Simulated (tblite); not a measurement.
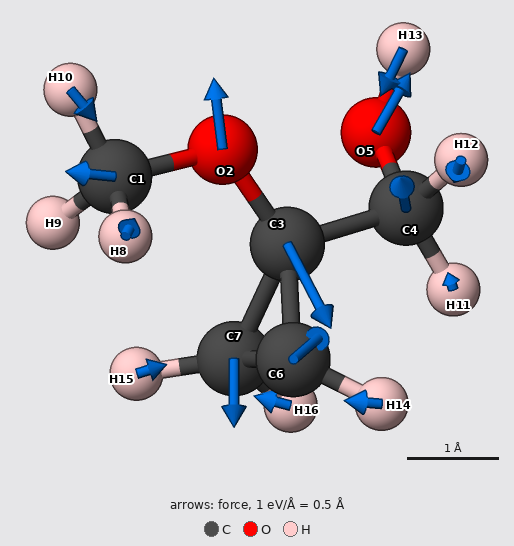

Starting geometry of C5H9O2 (multiplicity 2) with the computed forces as blue arrows. A ball-and-stick model, seen at a tilt.

These are results of tblite, GFN2-xTB geometry optimisation, gas phase, not measurements. 

Q: Is this structure relaxed? If not, where do the atoms go?

A: It isn't relaxed: the largest force vector, on C3, is 2.32 eV/Å. The final displacements have little in common with the starting forces (cosine between the two patterns 0.29). The energy falls by 14.3 kcal/mol in 83 geometry steps. H13 moves most after the best rigid fit: 0.84 Å. By element the largest moves are H 0.84 Å, O 0.26 Å, C 0.18 Å. Among the contacts that change: C3–C6 1.529 → 1.464 Å, O2–C3 1.350 → 1.404 Å, C6–C7 1.511 → 1.467 Å, C3–C7 1.493 → 1.532 Å. Bond angles that change, for instance: C3–C6–H14 117.9° → 129.5°, C7–C6–H14 119.0° → 128.8°, C6–C7–H16 111.2° → 120.4°. Groups turn about C4–O5 by about 60°. Cost: 0.46 s on 1 thread of Arm Neoverse V1, on a shared host.
